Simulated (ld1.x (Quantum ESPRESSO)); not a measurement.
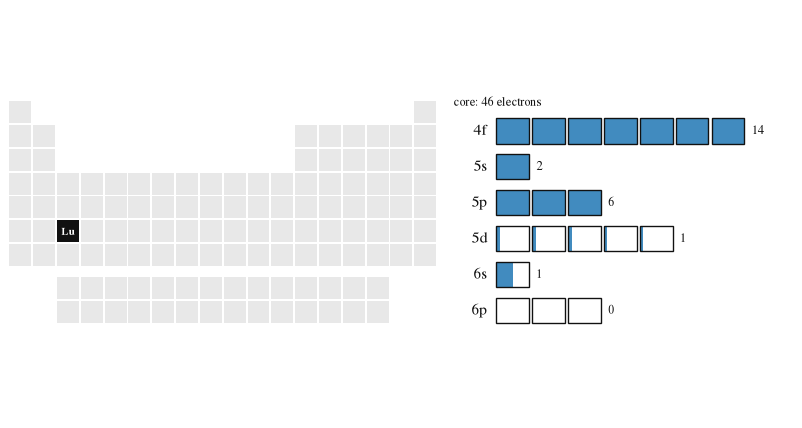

Left, the place of lutetium in the periodic table; right, the valence shells of the reference configuration: a box for each of the 2l + 1 orbitals, shaded by the share of the shell that is filled, with the electron count at the right.

## Lu: pseudopotential generation (part 1 of 3)

- system: lutetium (Lu, Z = 71), core [Kr] 4d10, reference valence 4f14 5s2 5p6 5d1 6s1 6p0 (an ion of charge +1), valence charge 25.
- method: PAW potential, BLYP, fully relativistic, made with ld1.x (Quantum ESPRESSO) 7.5

**Input file**
```
 &input
   title='Lu', zed=71., rel=2, dft='BLYP', iswitch=3,
   config='[Xe] 4f14 5d1 6s1 6p0', rel_dist='average',
   nld=7, rlderiv=2.75, eminld=-7.0, emaxld=5.0, deld=0.02
 /
 &inputp
   pseudotype=3, lpaw=.true., tm=.true., lloc=-1, rcloc=1.10,
   nlcc=.true., new_core_ps=.true., rcore=0.70,
   which_augfun='BESSEL', rmatch_augfun=0.65,
   file_pseudopw='Lu.UPF', file_wfcaegen='ae.wfc', file_wfcncgen='nc.wfc', file_beta='beta', file_chi='chi', file_wfcusgen='us.wfc'
 /
8
5S  1  0   2.00   0.00  1.50  1.75  0.0
6S  2  0   1.00   0.00  1.50  1.75  0.0
5P  2  1   6.00   0.00  2.05  2.55  0.0
6P  3  1   0.00   0.00  2.05  2.55  0.0
5D  3  2   1.00   0.00  2.15  2.55  0.0
5D  3  2   0.00   0.05  2.15  2.55  0.0
4F  4  3  14.00   0.00  0.60  0.85  0.0
4F  4  3   0.00  -0.80  0.60  0.85  0.0
 &test
   configts(1)='4f14 5s2 5p6 5d1 6s1 6p0'
 /
```

**Input of the test run**
```
 &input
   title='Lu', zed=71., rel=2, dft='BLYP', iswitch=2,
   config='[Xe] 4f14 5d1 6s1 6p0', rel_dist='average'
 /
 &test
   file_pseudo='Lu.UPF', nconf=8,
   configts(1)='4f14 5s2 5p6 5d1 6s1 6p0',
   configts(2)='4f14 5s2 5p6 5d1 6s2 6p0',
   configts(3)='4f14 5s2 5p6 5d1 6s0 6p0',
   configts(4)='4f14 5s2 5p6 5d0 6s0 6p0',
   configts(5)='4f14 5s2 5p6 5d1 6s1 6p1',
   configts(6)='4f14 5s2 5p6 5d0 6s2 6p1',
   configts(7)='4f14 5s2 5p6 5d0 6s2 6p0',
   configts(8)='4f14 5s2 5p6 5d1 6s0 6p1'
 /
```

Hardware: 1 CPU thread, shared host.

Run as:
```bash
ld1.x < Lu.in > Lu.out
```

**Output**
```
     Program LD1 v.7.5
     --------------------------- All-electron run ----------------------------

     Lu
     dirac relativistic calculation

     atomic number is 71.00
     dft =BLYP   lsd =0 sic =0 latt =0  beta=0.20 tr2=1.0E-14
     Exchange-correlation= BLYP
                           (   1   3   1   3   0   0   0)
     mesh =1271 r(mesh) = 100.71756 a.u. xmin = -7.00 dx = 0.01250
     1 Ry =  13.60569312 eV, c = 137.03599908

     n l j   nl                  e(Ry)          e(Ha)          e(eV)
     Spin orbit split results
     1 0 0.5 1S 1( 2.00)     -4643.4915     -2321.7458    -63177.9204
     2 0 0.5 2S 1( 2.00)      -790.3375      -395.1688    -10753.0899
     2 1 0.5 2P 1( 2.00)      -754.3336      -377.1668    -10263.2310
     2 1 1.5 2P 1( 4.00)      -672.1631      -336.0815     -9145.2443
     3 0 0.5 3S 1( 2.00)      -179.4556       -89.7278     -2441.6181
     3 1 0.5 3P 1( 2.00)      -163.5418       -81.7709     -2225.0994
     3 1 1.5 3P 1( 4.00)      -146.0167       -73.0083     -1986.6579
     4 0 0.5 4S 1( 2.00)       -36.0942       -18.0471      -491.0866
     4 1 0.5 4P 1( 2.00)       -29.6179       -14.8090      -402.9726
     4 1 1.5 4P 1( 4.00)       -25.6272       -12.8136      -348.6762
     3 2 1.5 3D 1( 4.00)      -119.0232       -59.5116     -1619.3937
     3 2 2.5 3D 1( 6.00)      -115.1972       -57.5986     -1567.3372
     5 0 0.5 5S 1( 2.00)        -4.9586        -2.4793       -67.4654
     5 1 0.5 5P 1( 2.00)        -3.1703        -1.5852       -43.1343
     5 1 1.5 5P 1( 4.00)        -2.6638        -1.3319       -36.2432
     4 2 1.5 4D 1( 4.00)       -14.9863        -7.4932      -203.8996
     4 2 2.5 4D 1( 6.00)       -14.2580        -7.1290      -193.9896
     4 3 2.5 4F 1( 6.00)        -1.2458        -0.6229       -16.9501
     4 3 3.5 4F 1( 8.00)        -1.1339        -0.5669       -15.4270
     5 2 1.5 5D 1( 0.40)        -0.5927        -0.2964        -8.0645
     5 2 2.5 5D 1( 0.60)        -0.5642        -0.2821        -7.6760
     6 0 0.5 6S 1( 1.00)        -0.7521        -0.3760       -10.2325
     6 1 0.5 6P 1( 0.00)        -0.4707        -0.2354        -6.4048
     6 1 1.5 6P 1( 0.00)        -0.4300        -0.2150        -5.8509
     Averaged results
     1 0     1S 1( 2.00)     -4643.4915     -2321.7458    -63177.9204
     2 0     2S 1( 2.00)      -790.3375      -395.1688    -10753.0899
     2 1     2P 1( 6.00)      -699.5532      -349.7766     -9517.9066
     3 0     3S 1( 2.00)      -179.4556       -89.7278     -2441.6181
     3 1     3P 1( 6.00)      -151.8584       -75.9292     -2066.1384
     4 0     4S 1( 2.00)       -36.0942       -18.0471      -491.0866
     4 1     4P 1( 6.00)       -26.9575       -13.4787      -366.7750
     3 2     3D 1(10.00)      -116.7276       -58.3638     -1588.1598
     5 0     5S 1( 2.00)        -4.9586        -2.4793       -67.4654
     5 1     5P 1( 6.00)        -2.8327        -1.4163       -38.5403
     4 2     4D 1(10.00)       -14.5493        -7.2747      -197.9536
     4 3     4F 1(14.00)        -1.1818        -0.5909       -16.0798
     5 2     5D 1( 1.00)        -0.5756        -0.2878        -7.8314
     6 0     6S 1( 1.00)        -0.7521        -0.3760       -10.2325
     6 1     6P 1( 0.00)        -0.4436        -0.2218        -6.0355

     final scf error:  4.0E-15 reached in  33 iterations

     Etot =  -29163.478295 Ry,  -14581.739148 Ha, -396789.336082 eV

     Ekin =   32517.760110 Ry,   16258.880055 Ha,  442426.665106 eV
     Encl =  -72497.038069 Ry,  -36248.519034 Ha, -986372.452290 eV
     Eh   =   11421.588696 Ry,    5710.794348 Ha,  155398.630774 eV
     Exc  =    -605.789032 Ry,    -302.894516 Ha,   -8242.179671 eV

     normalization and overlap integrals

     s(1S/1S) =  1.000000  <r> =   0.0193  <r2> =    0.0005  r(max) =   0.0121
     s(2S/2S) =  1.000000  <r> =   0.0812  <r2> =    0.0079  r(max) =   0.0698
     s(2P/2P) =  1.000000  <r> =   0.0674  <r2> =    0.0056  r(max) =   0.0523
     s(2P/2P) =  1.000000  <r> =   0.0750  <r2> =    0.0068  r(max) =   0.0586
     s(3S/3S) =  1.000000  <r> =   0.2121  <r2> =    0.0516  r(max) =   0.1969
     s(3P/3P) =  1.000000  <r> =   0.2020  <r2> =    0.0475  r(max) =   0.1849
     s(3P/3P) =  1.000000  <r> =   0.2162  <r2> =    0.0542  r(max) =   0.1969
     s(4S/4S) =  1.000000  <r> =   0.4778  <r2> =    0.2581  r(max) =   0.4437
     s(4P/4P) =  1.000000  <r> =   0.4849  <r2> =    0.2680  r(max) =   0.4492
     s(4P/4P) =  1.000000  <r> =   0.5177  <r2> =    0.3052  r(max) =   0.4782
     s(3D/3D) =  1.000000  <r> =   0.1898  <r2> =    0.0424  r(max) =   0.1553
     s(3D/3D) =  1.000000  <r> =   0.1942  <r2> =    0.0442  r(max) =   0.1592
     s(5S/5S) =  1.000000  <r> =   1.1720  <r2> =    1.5483  r(max) =   1.0380
     s(5P/5P) =  1.000000  <r> =   1.3163  <r2> =    1.9738  r(max) =   1.1329
     s(5P/5P) =  1.000000  <r> =   1.4307  <r2> =    2.3348  r(max) =   1.2212
     s(4D/4D) =  1.000000  <r> =   0.5409  <r2> =    0.3400  r(max) =   0.4782
     s(4D/4D) =  1.000000  <r> =   0.5524  <r2> =    0.3545  r(max) =   0.4842
     s(4F/4F) =  1.000000  <r> =   0.7161  <r2> =    0.6811  r(max) =   0.4664
     s(4F/4F) =  1.000000  <r> =   0.7323  <r2> =    0.7174  r(max) =   0.4723
     s(5D/5D) =  1.000000  <r> =   2.4599  <r2> =    7.3473  r(max) =   1.7768
     s(5D/5D) =  1.000000  <r> =   2.5527  <r2> =    7.9109  r(max) =   1.8447
     s(6S/6S) =  1.000000  <r> =   3.3493  <r2> =   12.6524  r(max) =   2.8931
     s(6P/6P) =  1.000000  <r> =   4.2091  <r2> =   20.0621  r(max) =   3.6231
     s(6P/6P) =  1.000000  <r> =   4.5089  <r2> =   22.9809  r(max) =   3.9052

     ------------------------ End of All-electron run ------------------------

     --------------------- Generating PAW atomic setup --------------------

      Generating local potential from pseudized AE potential:
      Matching radius rcloc =   1.1000

      Local pseudo, rcloc= 1.091 Estimated cut-off energy=    20.71 Ry

      Computing core charge for nlcc:

       r > 0.70 : true rho core
      Core charge pseudized with two Bessel functions
      Integrated core pseudo-charge :  26.48

     Fully relativistic calculation: |psi|^2

     Wfc 5S LC norm =  0.99965392 SC norm =  0.00034606 missing  0.00000002
     Speed at rcutus      0.675 a.u.,  v/c =  0.004925,  (v/c)^2 = -0.00002426

     Wfc 6S LC norm =  0.99995711 SC norm =  0.00004027 missing  0.00000262
     Speed at rcutus      0.438 a.u.,  v/c =  0.003198,  (v/c)^2 =  0.00001023

     Wfc 5P LC norm =  0.99972713 SC norm =  0.00027281 missing  0.00000005
     Speed at rcutus      0.282 a.u.,  v/c =  0.002060,  (v/c)^2 = -0.00000424

     Wfc 5P LC norm =  0.99976792 SC norm =  0.00023179 missing  0.00000029
     Speed at rcutus      0.299 a.u.,  v/c =  0.002180,  (v/c)^2 = -0.00000475

     Wfc 6P LC norm =  0.99997300 SC norm =  0.00002652 missing  0.00000049
     Speed at rcutus      0.447 a.u.,  v/c =  0.003263,  (v/c)^2 =  0.00001065

     Wfc 6P LC norm =  0.99997587 SC norm =  0.00002049 missing  0.00000364
     Speed at rcutus      0.373 a.u.,  v/c =  0.002722,  (v/c)^2 =  0.00000741

     Wfc 5D LC norm =  0.99992104 SC norm =  0.00007890 missing  0.00000006
     Speed at rcutus      0.581 a.u.,  v/c =  0.004242,  (v/c)^2 =  0.00001799

     Wfc 5D LC norm =  0.99992704 SC norm =  0.00006833 missing  0.00000463
     Speed at rcutus      0.594 a.u.,  v/c =  0.004333,  (v/c)^2 =  0.00001877

     Wfc 4F LC norm =  0.99922416 SC norm =  0.00077584 missing  0.00000000
     Speed at rcutus      3.380 a.u.,  v/c =  0.024664,  (v/c)^2 =  0.00060830

     Wfc 4F LC norm =  0.99924515 SC norm =  0.00075477 missing  0.00000008
     Speed at rcutus      3.412 a.u.,  v/c =  0.024899,  (v/c)^2 =  0.00061998
      Wfc-us  5S rcutus= 1.755  Estimated cut-off energy=    17.53 Ry
      Wfc-us  6S rcutus= 1.755  Estimated cut-off energy=    34.64 Ry
      Wfc-us  5P rcutus= 2.553  Estimated cut-off energy=    13.55 Ry
      Wfc-us  5P rcutus= 2.553  Estimated cut-off energy=    13.33 Ry
      Wfc-us  6P rcutus= 2.553  Estimated cut-off energy=    25.54 Ry
      Wfc-us  6P rcutus= 2.553  Estimated cut-off energy=    25.13 Ry
      Wfc-us  5D rcutus= 2.553  Estimated cut-off energy=    17.52 Ry
      Wfc-us  5D rcutus= 2.553  Estimated cut-off energy=    17.46 Ry
      Wfc-us  5D rcutus= 2.553  Estimated cut-off energy=    21.18 Ry
      Wfc-us  5D rcutus= 2.553  Estimated cut-off energy=    20.52 Ry
      Wfc-us  4F rcutus= 0.850  Estimated cut-off energy=   217.68 Ry
      Wfc-us  4F rcutus= 0.850  Estimated cut-off energy=   217.45 Ry
      Wfc-us  4F rcutus= 0.850  Estimated cut-off energy=   220.23 Ry
      Wfc-us  4F rcutus= 0.850  Estimated cut-off energy=   219.28 Ry

     Required augmentation: BESSEL   radius:    0.650000
     Suggested rho cutoff for augmentation: 361.84 Ry

     Estimated PAW energy =-1085.150046 Ryd

     The PAW screened D coefficients
    21.21327     9.03030     0.00000     0.00000     0.00000     0.00000
     0.00000     0.00000     0.00000     0.00000     0.00000     0.00000
     0.00000     0.00000
     9.03030     3.83140     0.00000     0.00000     0.00000     0.00000
     0.00000     0.00000     0.00000     0.00000     0.00000     0.00000
     0.00000     0.00000
     0.00000     0.00000    -0.91546     0.00000     2.64956     0.00000
     0.00000     0.00000     0.00000     0.00000     0.00000     0.00000
     0.00000     0.00000
     0.00000     0.00000     0.00000     0.10947     0.00000     2.35939
     0.00000     0.00000     0.00000     0.00000     0.00000     0.00000
     0.00000     0.00000
     0.00000     0.00000     2.64956     0.00000     3.93325     0.00000
     0.00000     0.00000     0.00000     0.00000     0.00000     0.00000
     0.00000     0.00000
     0.00000     0.00000     0.00000     2.35939     0.00000     2.66246
     0.00000     0.00000     0.00000     0.00000     0.00000     0.00000
     0.00000     0.00000
     0.00000     0.00000     0.00000     0.00000     0.00000     0.00000
     0.08963     0.00000     0.09956     0.00000     0.00000     0.00000
     0.00000     0.00000
     0.00000     0.00000     0.00000     0.00000     0.00000     0.00000
     0.00000     0.11473     0.00000     0.11256     0.00000     0.00000
     0.00000     0.00000
     0.00000     0.00000     0.00000     0.00000     0.00000     0.00000
     0.09956     0.00000     0.10426     0.00000     0.00000     0.00000
     0.00000     0.00000
     0.00000     0.00000     0.00000     0.00000     0.00000     0.00000
     0.00000     0.11256     0.00000     0.11051     0.00000     0.00000
     0.00000     0.00000
     0.00000     0.00000     0.00000     0.00000     0.00000     0.00000
     0.00000     0.00000     0.00000     0.00000    -8.09338     0.00000
    -4.72633     0.00000
     0.00000     0.00000     0.00000     0.00000     0.00000     0.00000
     0.00000     0.00000     0.00000     0.00000     0.00000    -7.91287
     0.00000    -4.66733
     0.00000     0.00000     0.00000     0.00000     0.00000     0.00000
     0.00000     0.00000     0.00000     0.00000    -4.72633     0.00000
    -2.75899     0.00000
     0.00000     0.00000     0.00000     0.00000     0.00000     0.00000
     0.00000     0.00000     0.00000     0.00000     0.00000    -4.66733
     0.00000    -2.75236

     The PAW descreened D coefficients (US)
   -15.25059    -6.81865     0.00000     0.00000     0.00000     0.00000
     0.00000     0.00000     0.00000     0.00000     0.00000     0.00000
     0.00000     0.00000
    -6.81865    -3.07276     0.00000     0.00000     0.00000     0.00000
     0.00000     0.00000     0.00000     0.00000     0.00000     0.00000
     0.00000     0.00000
     0.00000     0.00000    32.39591     0.00000   -14.06230     0.00000
     0.00000     0.00000     0.00000     0.00000     0.00000     0.00000
     0.00000     0.00000
     0.00000     0.00000     0.00000    23.81362     0.00000   -11.67925
     0.00000     0.00000     0.00000     0.00000     0.00000     0.00000
     0.00000     0.00000
     0.00000     0.00000   -14.06230     0.00000   -25.69066     0.00000
     0.00000     0.00000     0.00000     0.00000     0.00000     0.00000
     0.00000     0.00000
     0.00000     0.00000     0.00000   -11.67925     0.00000   -17.30838
     0.00000     0.00000     0.00000     0.00000     0.00000     0.00000
     0.00000     0.00000
     0.00000     0.00000     0.00000     0.00000     0.00000     0.00000
     6.48797     0.00000     5.23942     0.00000     0.00000     0.00000
     0.00000     0.00000
     0.00000     0.00000     0.00000     0.00000     0.00000     0.00000
     0.00000     5.29321     0.00000     4.44781     0.00000     0.00000
     0.00000     0.00000
     0.00000     0.00000     0.00000     0.00000     0.00000     0.00000
     5.23942     0.00000     4.20157     0.00000     0.00000     0.00000
     0.00000     0.00000
     0.00000     0.00000     0.00000     0.00000     0.00000     0.00000
     0.00000     4.44781     0.00000     3.69709     0.00000     0.00000
     0.00000     0.00000
     0.00000     0.00000     0.00000     0.00000     0.00000     0.00000
     0.00000     0.00000     0.00000     0.00000     9.25135     0.00000
     5.61727     0.00000
     0.00000     0.00000     0.00000     0.00000     0.00000     0.00000
     0.00000     0.00000     0.00000     0.00000     0.00000     8.85036
     0.00000     5.37501
     0.00000     0.00000     0.00000     0.00000     0.00000     0.00000
     0.00000     0.00000     0.00000     0.00000     5.61727     0.00000
     3.42400     0.00000
     0.00000     0.00000     0.00000     0.00000     0.00000     0.00000
     0.00000     0.00000     0.00000     0.00000     0.00000     5.37501
     0.00000     3.26715

     ------------------- End of pseudopotential generation -------------------
```

(Continued in part 2.) Outcome of the run: generated.

Run time: the calculation behind this took 12 s of wall time on one thread (processor not recorded).
